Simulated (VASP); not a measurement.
**Geometry relaxation of Sb2Si2Te (part 1 of 5)**

- system: Sb2Si2Te (Cmmm, 10 atoms in the cell)
- method: Kohn-Sham DFT of a periodic cell, PBE, VASP PAW PBE potentials, recommended, no spin polarisation (VASP 6.6.1)

The structure was built on a prototype by a generator; it need not be a known phase.

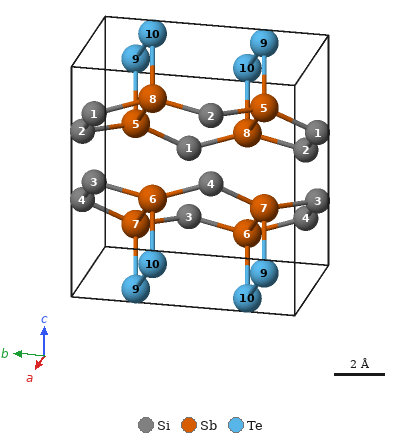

The starting structure (ball-and-stick view of the cell 2 times as large as that of the calculation, set on its symmetry axes, seen at an oblique angle; atoms are numbered from 1 in the order of the input). Near neighbours in the crystal (not all of them lie inside the picture): Si has 2 Sb at 2.46 Å and 1 Si at 2.05 Å; Sb has 2 Sb at 2.94 Å, 2 Si at 2.46 Å and 1 Te at 2.79 Å; Te has 2 Sb at 2.79 Å and 2 Te at 2.94 Å.

INCAR:
```
SYSTEM = Si2Sb2Te
PREC     = Normal         ! precision mode
ENCUT    = 520            ! plane-wave cutoff, eV
EDIFF    = 1E-4           ! SCF threshold, eV
ISMEAR   = 0              ! smearing method
SIGMA    = 0.15           ! smearing width, eV
LREAL    = Auto         
LASPH    = .True.         ! aspherical terms in the spheres
NELM     = 60             ! most SCF steps
ALGO     = Fast           ! electronic algorithm
ISIF     = 3              ! what is computed and relaxed
LWAVE    = .False.        ! write WAVECAR
LCHARG   = .False.        ! write CHGCAR
GGA      = PE             ! functional
IBRION   = 2              ! ionic algorithm
NSW      = 24             ! ionic steps
EDIFFG   = -0.08          ! ionic threshold
```

KPOINTS:
```
regular mesh
0
Gamma
  3 3 2
  0 0 0
```

POSCAR:
```
Si2Sb2Te
1.0
    2.9427760000     -4.6303656100      0.0000000000
    2.9427760000      4.6303656100      0.0000000000
    0.0000000000      0.0000000000      9.9266475200
Si Sb Te
4 4 2
Direct
    0.3259748400      0.3259748400      0.6484711600
    0.6740251600      0.6740251600      0.6484711600
    0.3259748400      0.3259748400      0.3515288400
    0.6740251600      0.6740251600      0.3515288400
    0.0000000000      0.5000000000      0.7184767500
    0.5000000000      0.0000000000      0.2815232500
    0.0000000000      0.5000000000      0.2815232500
    0.5000000000      0.0000000000      0.7184767500
    0.0000000000      0.5000000000      0.0000000000
    0.5000000000      0.0000000000      0.0000000000
```

Machine: 1 thread of Intel Xeon (Sapphire Rapids), 64 GiB of memory available, shared host.

Command:
```bash
cat potpaw_PBE.64/Si/POTCAR potpaw_PBE.64/Sb/POTCAR potpaw_PBE.64/Te/POTCAR > POTCAR
mpirun -np 1 vasp_std > vasp.out
```

OSZICAR:
```
N       E                     dE             d eps       ncg     rms          rms(c)
DAV:   1     0.245132583635E+03    0.24513E+03   -0.17238E+04   480   0.129E+03
DAV:   2    -0.174977824056E+02   -0.26263E+03   -0.25375E+03   592   0.209E+02
DAV:   3    -0.377616707150E+02   -0.20264E+02   -0.19514E+02   594   0.596E+01
DAV:   4    -0.384699475817E+02   -0.70828E+00   -0.69687E+00   658   0.116E+01
DAV:   5    -0.384850843459E+02   -0.15137E-01   -0.15120E-01   648   0.180E+00    0.147E+01
RMM:   6    -0.364901767448E+02    0.19949E+01   -0.57429E+00   482   0.606E+00    0.109E+01
RMM:   7    -0.364018920336E+02    0.88285E-01   -0.10118E+00   489   0.376E+00    0.541E+00
RMM:   8    -0.364039726028E+02   -0.20806E-02   -0.36400E-01   496   0.234E+00    0.614E-01
RMM:   9    -0.364039948709E+02   -0.22268E-04   -0.62049E-02   509   0.124E+00    0.257E-01
RMM:  10    -0.364049667873E+02   -0.97192E-03   -0.15732E-02   529   0.623E-01    0.182E-01
RMM:  11    -0.364052391550E+02   -0.27237E-03   -0.27770E-03   501   0.259E-01    0.428E-02
RMM:  12    -0.364052930432E+02   -0.53888E-04   -0.82735E-04   436   0.131E-01
   1 F= -.36405293E+02 E0= -.36371054E+02  d E =-.364053E+02
       N       E                     dE             d eps       ncg     rms          rms(c)
DAV:   1    -0.473972869927E+02   -0.10992E+02   -0.26231E+02   516   0.569E+01    0.127E+01
RMM:   2    -0.407462777445E+02    0.66510E+01   -0.19323E+01   481   0.182E+01    0.803E+00
RMM:   3    -0.390308792834E+02    0.17154E+01   -0.41473E+00   490   0.866E+00    0.450E+00
RMM:   4    -0.383663108968E+02    0.66457E+00   -0.29614E+00   489   0.633E+00    0.149E+00
RMM:   5    -0.383786564405E+02   -0.12346E-01   -0.41810E-01   535   0.294E+00    0.104E+00
RMM:   6    -0.383968770805E+02   -0.18221E-01   -0.15028E-01   549   0.144E+00    0.588E-01
RMM:   7    -0.383941152203E+02    0.27619E-02   -0.36964E-02   496   0.756E-01    0.245E-01
RMM:   8    -0.383919932319E+02    0.21220E-02   -0.12834E-02   529   0.407E-01    0.141E-01
RMM:   9    -0.383927905900E+02   -0.79736E-03   -0.43128E-03   555   0.216E-01    0.801E-02
RMM:  10    -0.383928537329E+02   -0.63143E-04   -0.67841E-04   359   0.842E-02
   2 F= -.38392854E+02 E0= -.38340587E+02  d E =-.198756E+01
       N       E                     dE             d eps       ncg     rms          rms(c)
DAV:   1    -0.413956220269E+02   -0.30028E+01   -0.59512E+01   522   0.286E+01    0.809E+00
RMM:   2    -0.400923454760E+02    0.13033E+01   -0.36092E+00   480   0.756E+00    0.372E+00
RMM:   3    -0.396872499405E+02    0.40510E+00   -0.68415E-01   480   0.371E+00    0.170E+00
RMM:   4    -0.395282056491E+02    0.15904E+00   -0.38584E-01   482   0.238E+00    0.844E-01
RMM:   5    -0.395195214398E+02    0.86842E-02   -0.83975E-02   497   0.123E+00    0.932E-01
RMM:   6    -0.395212010070E+02   -0.16796E-02   -0.18207E-02   513   0.636E-01    0.575E-01
RMM:   7    -0.395181325050E+02    0.30685E-02   -0.13978E-02   484   0.474E-01    0.121E-01
RMM:   8    -0.395184767822E+02   -0.34428E-03   -0.34784E-03   547   0.252E-01    0.201E-01
RMM:   9    -0.395185666713E+02   -0.89889E-04   -0.85680E-04   425   0.118E-01
   3 F= -.39518567E+02 E0= -.39467055E+02  d E =-.311327E+01
       N       E                     dE             d eps       ncg     rms          rms(c)
DAV:   1    -0.395208541262E+02   -0.23773E-02   -0.33162E-02   558   0.690E-01    0.425E-01
RMM:   2    -0.395204779721E+02    0.37615E-03   -0.21251E-03   482   0.185E-01    0.197E-01
RMM:   3    -0.395203316322E+02    0.14634E-03   -0.58774E-04   436   0.970E-02    0.815E-02
RMM:   4    -0.395202384831E+02    0.93149E-04   -0.20960E-04   286   0.582E-02
   4 F= -.39520238E+02 E0= -.39469458E+02  d E =-.311495E+01
       N       E                     dE             d eps       ncg     rms          rms(c)
DAV:   1    -0.403606201411E+02   -0.84029E+00   -0.19439E+01   492   0.168E+01    0.264E+00
RMM:   2    -0.402794734981E+02    0.81147E-01   -0.10679E+00   481   0.475E+00    0.128E+00
RMM:   3    -0.402350182266E+02    0.44455E-01   -0.15597E-01   493   0.199E+00    0.718E-01
RMM:   4    -0.402107391611E+02    0.24279E-01   -0.70304E-02   488   0.116E+00    0.399E-01
RMM:   5    -0.402099138667E+02    0.82529E-03   -0.19557E-02   514   0.618E-01    0.217E-01
RMM:   6    -0.402104245904E+02   -0.51072E-03   -0.41126E-03   538   0.298E-01    0.463E-02
RMM:   7    -0.402105023122E+02   -0.77722E-04   -0.93442E-04   435   0.136E-01
   5 F= -.40210502E+02 E0= -.40168173E+02  d E =-.690264E+00
       N       E                     dE             d eps       ncg     rms          rms(c)
DAV:   1    -0.405748312082E+02   -0.36441E+00   -0.12874E+01   552   0.136E+01    0.215E+00
RMM:   2    -0.405256326051E+02    0.49199E-01   -0.69135E-01   481   0.381E+00    0.106E+00
RMM:   3    -0.404933069687E+02    0.32326E-01   -0.10335E-01   489   0.162E+00    0.570E-01
RMM:   4    -0.404748298846E+02    0.18477E-01   -0.54954E-02   484   0.990E-01    0.259E-01
RMM:   5    -0.404748671741E+02   -0.37290E-04   -0.14521E-02   513   0.518E-01    0.183E-01
RMM:   6    -0.404752594876E+02   -0.39231E-03   -0.30297E-03   537   0.249E-01    0.454E-02
RMM:   7    -0.404752990281E+02   -0.39540E-04   -0.75426E-04   424   0.120E-01
   6 F= -.40475299E+02 E0= -.40426820E+02  d E =-.955061E+00
       N       E                     dE             d eps       ncg     rms          rms(c)
DAV:   1    -0.406706871592E+02   -0.19543E+00   -0.53363E+01   516   0.272E+01    0.537E+00
RMM:   2    -0.404834789380E+02    0.18721E+00   -0.31979E+00   482   0.792E+00    0.229E+00
RMM:   3    -0.403203655418E+02    0.16311E+00   -0.46569E-01   490   0.337E+00    0.136E+00
RMM:   4    -0.402510650850E+02    0.69300E-01   -0.21848E-01   487   0.194E+00    0.601E-01
RMM:   5    -0.402428331344E+02    0.82320E-02   -0.73463E-02   498   0.111E+00    0.318E-01
RMM:   6    -0.402443324895E+02   -0.14994E-02   -0.16420E-02   538   0.567E-01    0.155E-01
RMM:   7    -0.402448790868E+02   -0.54660E-03   -0.38117E-03   543   0.276E-01    0.415E-02
RMM:   8    -0.402450630684E+02   -0.18398E-03   -0.10650E-03   424   0.136E-01    0.163E-02
RMM:   9    -0.402451056566E+02   -0.42588E-04   -0.20093E-04   300   0.640E-02
   7 F= -.40245106E+02 E0= -.40217610E+02  d E =-.724867E+00
       N       E                     dE             d eps       ncg     rms          rms(c)
DAV:   1    -0.407317695072E+02   -0.48671E+00   -0.32565E+01   498   0.219E+01    0.306E+00
RMM:   2    -0.406084009427E+02    0.12337E+00   -0.18291E+00   480   0.600E+00    0.135E+00
RMM:   3    -0.405288937274E+02    0.79507E-01   -0.34370E-01   483   0.278E+00    0.640E-01
RMM:   4    -0.405198325588E+02    0.90612E-02   -0.11913E-01   501   0.148E+00    0.566E-01
RMM:   5    -0.405218359036E+02   -0.20033E-02   -0.21605E-02   526   0.680E-01    0.195E-01
RMM:   6    -0.405217441280E+02    0.91776E-04   -0.64909E-03   497   0.359E-01    0.105E-01
RMM:   7    -0.405217658249E+02   -0.21697E-04   -0.20097E-03   511   0.196E-01    0.674E-02
RMM:   8    -0.405218405488E+02   -0.74724E-04   -0.37035E-04   344   0.991E-02
   8 F= -.40521841E+02 E0= -.40475772E+02  d E =-.100160E+01
       N       E                     dE             d eps       ncg     rms          rms(c)
DAV:   1    -0.410991142115E+02   -0.57735E+00   -0.14281E+01   504   0.144E+01    0.202E+00
RMM:   2    -0.410639660730E+02    0.35148E-01   -0.74183E-01   482   0.391E+00    0.868E-01
RMM:   3    -0.410591803230E+02    0.47858E-02   -0.16503E-01   504   0.190E+00    0.384E-01
RMM:   4    -0.410581841135E+02    0.99621E-03   -0.33550E-02   529   0.925E-01    0.247E-01
RMM:   5    -0.410571466577E+02    0.10375E-02   -0.79273E-03   521   0.420E-01    0.191E-01
RMM:   6    -0.410569781488E+02    0.16851E-03   -0.31574E-03   495   0.251E-01    0.822E-02
RMM:   7    -0.410569550063E+02    0.23142E-04   -0.66355E-04   413   0.128E-01
   9 F= -.41056955E+02 E0= -.41025795E+02  d E =-.535114E+00
       N       E                     dE             d eps       ncg     rms          rms(c)
DAV:   1    -0.411706447968E+02   -0.11367E+00   -0.51652E+00   510   0.875E+00    0.115E+00
RMM:   2    -0.411701917365E+02    0.45306E-03   -0.27627E-01   480   0.240E+00    0.526E-01
RMM:   3    -0.411679665416E+02    0.22252E-02   -0.58006E-02   500   0.118E+00    0.233E-01
RMM:   4    -0.411679758770E+02   -0.93354E-05   -0.14286E-02   546   0.593E-01    0.141E-01
RMM:   5    -0.411676434284E+02    0.33245E-03   -0.20124E-03   493   0.239E-01    0.816E-02
RMM:   6    -0.411676478178E+02   -0.43894E-05   -0.86707E-04   453   0.144E-01
  10 F= -.41167648E+02 E0= -.41140183E+02  d E =-.645807E+00
       N       E                     dE             d eps       ncg     rms          rms(c)
DAV:   1    -0.417199827688E+02   -0.55234E+00   -0.20379E+01   516   0.181E+01    0.352E+00
RMM:   2    -0.415835036441E+02    0.13648E+00   -0.11323E+00   480   0.464E+00    0.143E+00
RMM:   3    -0.415024628608E+02    0.81041E-01   -0.29613E-01   481   0.227E+00    0.450E-01
RMM:   4    -0.415013349263E+02    0.11279E-02   -0.71185E-02   513   0.115E+00    0.411E-01
RMM:   5    -0.415021747913E+02   -0.83987E-03   -0.10759E-02   545   0.520E-01    0.276E-01
RMM:   6    -0.415023601967E+02   -0.18541E-03   -0.28041E-03   494   0.258E-01    0.431E-02
RMM:   7    -0.415023863247E+02   -0.26128E-04   -0.99550E-04   453   0.141E-01
  11 F= -.41502386E+02 E0= -.41475024E+02  d E =-.334739E+00
       N       E                     dE             d eps       ncg     rms          rms(c)
DAV:   1    -0.415156305582E+02   -0.13270E-01   -0.49173E-01   564   0.280E+00    0.544E-01
RMM:   2    -0.415121079469E+02    0.35226E-02   -0.27925E-02   480   0.727E-01    0.217E-01
RMM:   3    -0.415103016340E+02    0.18063E-02   -0.68966E-03   485   0.347E-01    0.679E-02
RMM:   4    -0.415102770498E+02    0.24584E-04   -0.18713E-03   506   0.181E-01    0.667E-02
RMM:   5    -0.415103033015E+02   -0.26252E-04   -0.25396E-04   303   0.837E-02
  12 F= -.41510303E+02 E0= -.41483708E+02  d E =-.342655E+00
       N       E                     dE             d eps       ncg     rms          rms(c)
DAV:   1    -0.415107928358E+02   -0.51579E-03   -0.21003E-02   570   0.580E-01    0.115E-01
RMM:   2    -0.415106185473E+02    0.17429E-03   -0.12836E-03   476   0.156E-01    0.440E-02
RMM:   3    -0.415105406818E+02    0.77866E-04   -0.33505E-04   324   0.761E-02
  13 F= -.41510541E+02 E0= -.41484041E+02  d E =-.342893E+00
       N       E                     dE             d eps       ncg     rms          rms(c)
DAV:   1    -0.415588907924E+02   -0.48272E-01   -0.10683E+00   540   0.390E+00    0.955E-01
RMM:   2    -0.415334986367E+02    0.25392E-01   -0.60031E-02   480   0.994E-01    0.466E-01
RMM:   3    -0.415265161835E+02    0.69825E-02   -0.13391E-02   487   0.475E-01    0.211E-01
RMM:   4    -0.415242737083E+02    0.22425E-02   -0.74930E-03   485   0.324E-01    0.121E-01
RMM:   5    -0.415243495544E+02   -0.75846E-04   -0.10963E-03   471   0.153E-01    0.824E-02
RMM:   6    -0.415243712247E+02   -0.21670E-04   -0.26248E-04   303   0.814E-02
  14 F= -.41524371E+02 E0= -.41497169E+02  d E =-.138305E-01
       N       E                     dE             d eps       ncg     rms          rms(c)
DAV:   1    -0.415254325183E+02   -0.10830E-02   -0.20116E-02   576   0.531E-01    0.139E-01
RMM:   2    -0.415249751703E+02    0.45735E-03   -0.11239E-03   475   0.140E-01    0.753E-02
RMM:   3    -0.415248481834E+02    0.12699E-03   -0.23662E-04   285   0.648E-02    0.333E-02
RMM:   4    -0.415248037357E+02    0.44448E-04   -0.10914E-04   260   0.397E-02
  15 F= -.41524804E+02 E0= -.41497689E+02  d E =-.142631E-01
       N       E                     dE             d eps       ncg     rms          rms(c)
DAV:   1    -0.415308382138E+02   -0.59900E-02   -0.82197E-02   534   0.122E+00    0.141E-01
RMM:   2    -0.415299564045E+02    0.88181E-03   -0.39400E-03   481   0.256E-01    0.672E-02
RMM:   3    -0.415298195376E+02    0.13687E-03   -0.10204E-03   459   0.125E-01    0.400E-02
RMM:   4    -0.415297967605E+02    0.22777E-04   -0.23841E-04   295   0.638E-02
  16 F= -.41529797E+02 E0= -.41502206E+02  d E =-.499302E-02
       N       E                     dE             d eps       ncg     rms          rms(c)
DAV:   1    -0.415513797489E+02   -0.21560E-01   -0.72918E-01   522   0.364E+00    0.413E-01
RMM:   2    -0.415436699356E+02    0.77098E-02   -0.36462E-02   481   0.772E-01    0.204E-01
RMM:   3    -0.415425031810E+02    0.11668E-02   -0.92359E-03   497   0.374E-01    0.134E-01
RMM:   4    -0.415422692241E+02    0.23396E-03   -0.24430E-03   519   0.194E-01    0.789E-02
RMM:   5    -0.415422481935E+02    0.21031E-04   -0.42822E-04   364   0.102E-01
  17 F= -.41542248E+02 E0= -.41513521E+02  d E =-.174445E-01
```

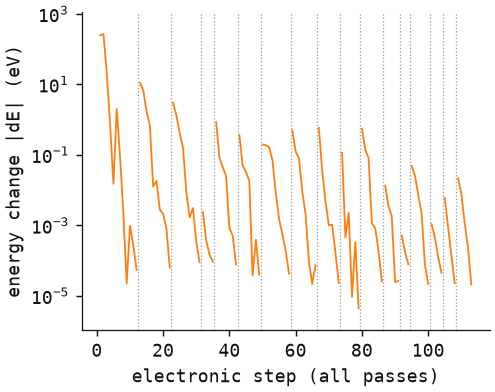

Convergence of the self-consistent field: energy change |dE| against the electronic step. Each stretch between dotted lines is the SCF of one geometry step of a relaxation. The 17 ionic steps take 3 to 12 electronic steps each. The density is held fixed in the first few steps, and dE rises again when its update begins.

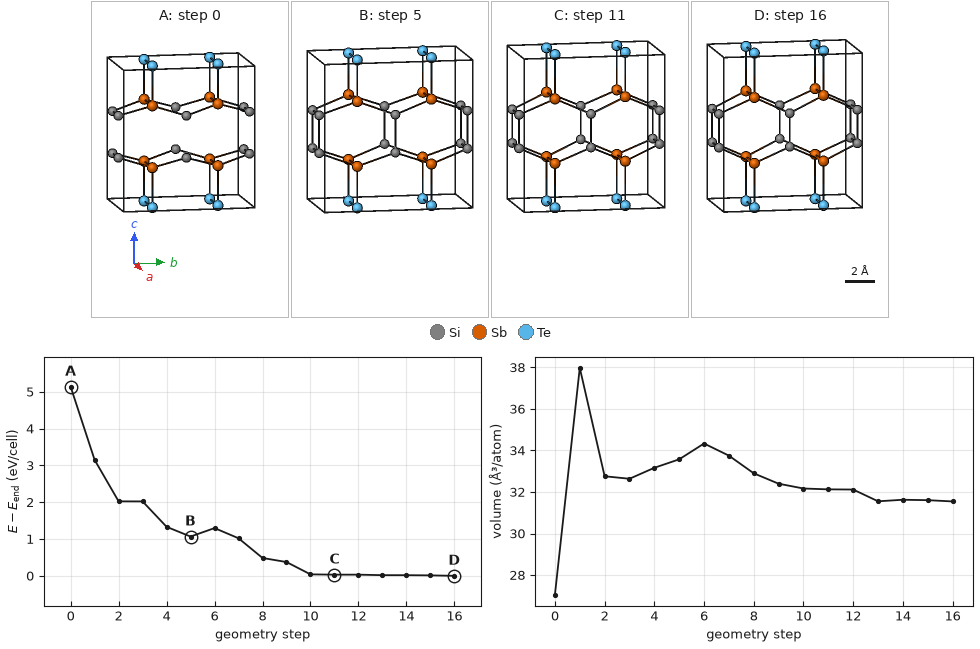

Frames of the relaxation (ball-and-stick view of the cell 2 times as large as that of the calculation, set on its symmetry axes, seen slightly off an axis) above the curves, on which the letters mark them (steps are counted from 0).

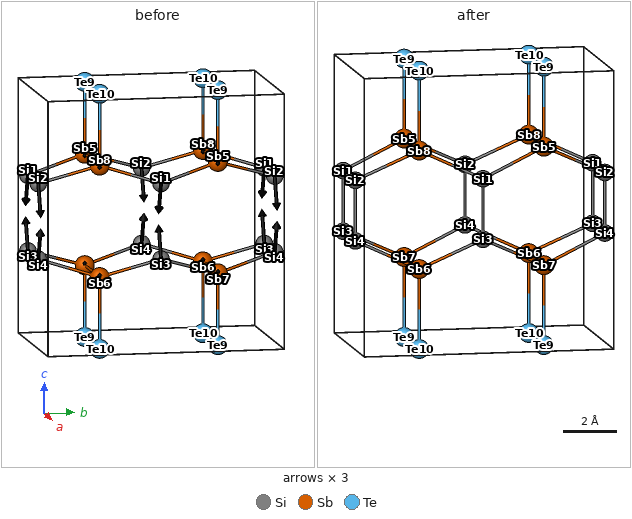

Before (left) and after (right) the relaxation, at one scale (ball-and-stick view of the cell 2 times as large as that of the calculation, set on its symmetry axes, seen slightly off an axis). The black arrows give the displacements (without the part carried along by the change of the cell), magnified 3 times. The largest moves relative to the cell, 0.46 Å, are those of Si1, Si2, Si3 and Si4. Largest moves by element: Si 0.46 Å, Sb 0.06 Å. Te stays in place. The drawn cell changes as follows: a 5.886 → 5.961 Å (+1.3 %), b 9.261 → 9.769 Å (+5.5 %), c 9.927 → 10.833 Å (+9.1 %); the volume changes by +16.6 %. Among the contacts that change: Si1–Si3 2.948 → 2.358 Å, Si1–Si2 2.048 → 2.402 Å, Sb5–Te9 2.795 → 3.110 Å, Si1–Sb5 2.458 → 2.705 Å. Among the angles that change: Si1–Sb5–Si2 147.2° → 130.8°, Sb6–Si4–Sb7 140.7° → 129.0°, Si1–Sb5–Te9 106.4° → 114.6°. The space group stays Cmmm (No. 65). The energy falls by 5.137 eV per cell of the calculation in 16 geometry steps. The largest force component goes from 4 to 0.064 eV/Å. (Atoms are counted from 1 in the order of the input.)

Parts of OUTCAR:
```
SYSTEM = Si2Sb2Te
   PREC = Normal
   ENCUT = 520
   EDIFF = 1E-4
   ISMEAR = 0
   LREAL = Auto
   LASPH = .True.
   NELM = 60
   ISIF = 3
   GGA = PE
   IBRION = 2
   NSW = 24
   EDIFFG = -0.08

 ion  position               nearest neighbor table
   1  0.326  0.326  0.648-   2 2.05   5 2.46   8 2.46   3 2.95
   2  0.674  0.674  0.648-   1 2.05   5 2.46   8 2.46   4 2.95
   3  0.326  0.326  0.352-   4 2.05   6 2.46   7 2.46   1 2.95
   4  0.674  0.674  0.352-   3 2.05   6 2.46   7 2.46   2 2.95
   5  0.000  0.500  0.718-   1 2.46   2 2.46   9 2.79   8 2.94   8 2.94
   6  0.500  0.000  0.282-   3 2.46   4 2.46  10 2.79   7 2.94   7 2.94
   7  0.000  0.500  0.282-   3 2.46   4 2.46   9 2.79   6 2.94   6 2.94
   8  0.500  0.000  0.718-   1 2.46   2 2.46  10 2.79   5 2.94   5 2.94
   9  0.000  0.500  0.000-   5 2.79   7 2.79  10 2.94  10 2.94
  10  0.500  0.000  0.000-   6 2.79   8 2.79   9 2.94   9 2.94

  LATTYP: Found a base centered orthorhombic cell.
 ALAT       =     5.8855520000
 B/A-ratio  =     1.5734685922
 C/A-ratio  =     1.6866128309

  Lattice vectors:

 A1 = (   2.9427760000,  -4.6303656100,   0.0000000000)
 A2 = (   2.9427760000,   4.6303656100,   0.0000000000)
 A3 = (   0.0000000000,   0.0000000000,   9.9266475200)

Analysis of symmetry for initial positions (statically):
=====================================================================
 Subroutine PRICEL returns:
 Original cell was already a primitive cell.

 Routine SETGRP: Setting up the symmetry group for a
 base centered orthorhombic supercell.

 Subroutine GETGRP returns: Found  8 space group operations
 (whereof  8 operations were pure point group operations)
 out of a pool of  8 trial point group operations.

The static configuration has the point symmetry D_2h.
```

Run time: the PBE cell relaxation behind this (10 atoms in its input) took 3.7 min (wall time) on one MPI rank of Intel Xeon Platinum 8488C (Sapphire Rapids). The machine was shared with other jobs, which can slow a run.
